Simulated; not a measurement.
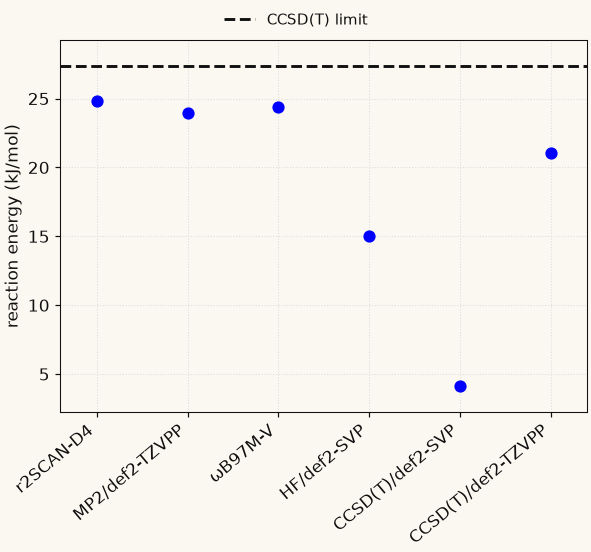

Electronic reaction energy of CH₃ClZn (Cl[CH2][ZnH]) + CH₄O (CO) → C₂H₆OZn (CO[CH2][ZnH]) + HCl (Cl) (SMILES in brackets) at several levels (functionals in def2-TZVPP unless a basis is named), isolated molecules at PBE0-D4 triple-zeta geometries, minima by their frequencies, no zero-point or thermal terms. The line is frozen-core CCSD(T) at the basis limit (MP2 extrapolated from triple and quadruple zeta, plus CCSD(T) less MP2 in a smaller set). Choice of cores on heavy atoms: Zn/Cu 3s3p. The distance of MP2/def2-TZVPP, HF/def2-SVP, CCSD(T)/def2-SVP and CCSD(T)/def2-TZVPP to the limit includes basis error. The limit lies 6.3 kJ/mol from CCSD(T)/def2-TZVPP, so the line itself is uncertain by a part of that.

Q: Which level comes closest to the line (CCSD(T) limit), and which misses most?

A: Closest r2SCAN-D4 (24.8 kJ/mol), against 27.4 kJ/mol; farthest CCSD(T)/def2-SVP (4.1 kJ/mol).

Q: What range do the values span, the line included?

A: From 4.1 kJ/mol (CCSD(T)/def2-SVP) to 27.4 kJ/mol (CCSD(T) limit).

Note: no scalar relativity up to krypton; one conformer of each flexible molecule.
